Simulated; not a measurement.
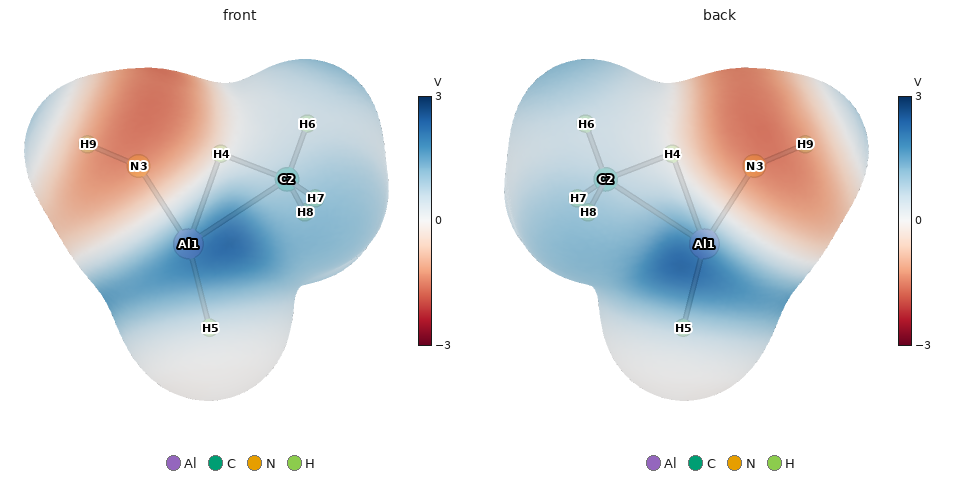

CH6AlN. The molecular electrostatic potential painted on the density surface at 0.002 e/bohr³, seen from the front and from behind; red is negative and blue positive.

A transition-state structure; geometry: PBE0-D4/def2-TZVP.

Computed with an electronic-structure code, RKS PBE0-D4/def2-TZVPP.

Input

```
crystal:
  periodic: [false, false, false]
  atoms:
    - {symbol: Al, position_ang: [-0.962428, 0.016633, -0.676440]}
    - {symbol: C, position_ang: [0.469359, 0.440692, 0.896295]}
    - {symbol: N, position_ang: [0.116605, -1.106148, -1.314873]}
    - {symbol: H, position_ang: [0.631921, -0.412868, -0.065401]}
    - {symbol: H, position_ang: [-2.250093, 0.909850, -0.478695]}
    - {symbol: H, position_ang: [1.454678, 0.170808, 1.285038]}
    - {symbol: H, position_ang: [0.507272, 1.516468, 0.695614]}
    - {symbol: H, position_ang: [-0.239528, 0.240465, 1.706865]}
    - {symbol: H, position_ang: [0.272113, -1.776099, -2.048403]}
basis:
  gaussian: {orbitals: def2-TZVPP}
hamiltonian: {xc: pbe0, dispersion: d4}
output: {orbitals: {seedname: orbitals}}
```

Run with:

```sh
dft run in.yaml --threads 2 --pin off --events-out ev --progress --plain --max-ram 4352MiB
```

> Where is the surface potential most negative and most positive?

The most negative region (about −1.6 V) lies over N3, the most positive (about +2.4 V) over Al1. N3 is a likely acceptor of a hydrogen bond.

Timing: the PBE0-D4/def2-TZVPP run behind this (9 atoms in its input) took 2.1 s on 2 threads of Arm Neoverse V2. The host was shared with other jobs. The program was a development build.
